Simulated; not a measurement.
The compound is ReTe2 (1T sheet).

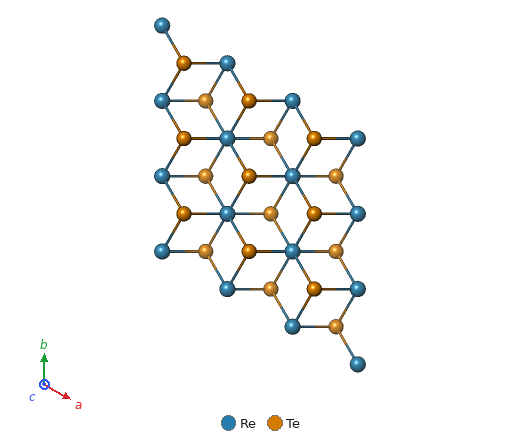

The structure (rhenium blue, tellurium orange). 3×3×1 cells are drawn. Some periodic images of atoms are drawn too.

The cell holds 3 atoms: 1 Re and 2 Te. Its edges and angles: a = 3.757 Å, b = 3.757 Å, c = 30.489 Å, α = 90.0°, β = 90.0°, γ = 120.0°. Vacuum lies along c.

```xyz
3
Lattice="0.0000 2.6568 2.6568 2.6568 -2.6568 0.0000 17.6026 17.6026 -17.6026" Properties=species:S:1:pos:R:3
Re    5.5842    5.5842   -5.5842
Te    8.2565    5.5997   -5.5997
Te    5.5687    5.5687   -2.9120
```

The structure was relaxed with PBEsol. The structure was generated from a model, not taken from a measurement. The runs that relaxed it are not among those shown. The program's search for lower electronic states was switched off, so nothing shows that the state found is the lowest. Spin-orbit coupling is left out unless a run names it. PAW set soft_2, made with PBE.

A constrained-RPA run (non-magnetic PBEsol; Re t2g + anion p, bands v8 to c1, 6×6×1 mesh, medium accuracy) builds 9 functions on bands 7.1 eV wide, with 15.0 electrons in the window. The bare on-site interaction is 12.3 eV and the bare J 0.49 eV.

Question: Estimate U, U′ and J.

On the Re t2g shell, U = 3.46 eV (28 % of the bare value), U′ = 2.73 eV, J = 0.35 eV.

The parent state is non-magnetic and the interaction static (zero frequency); U depends on the window and the orbitals, so it belongs to this model alone. Spin-orbit coupling, which is strong for atoms this heavy, is left out. A window that holds the anion p bands defines a model with explicit ligands; its U belongs to that model and is not the U of DFT+U.

The run (SCF and constrained RPA, PBEsol, ReTe2, 3 atoms, k-mesh 6×6×1, cutoff 420 eV, screening k-mesh 6×6×1) took 13 min on 4 threads of Arm Neoverse V1, shared host.

[Paths, hosts, dates, memory and timing lines, banners, echoed tables and standing remarks are left out of the program output.]

[Logs are printed without paths, hosts, clocks, repeated set-up lines and the standing remarks that a program may print on its own settings, such as how far it seeks lower states.]

[Runs of the session that timed out or met a known fault of the program may be left out.]

[Hosts, paths, dates, database ids (printed as entryN), source tags and the programs' standing remarks are cut or masked in the printed files.]
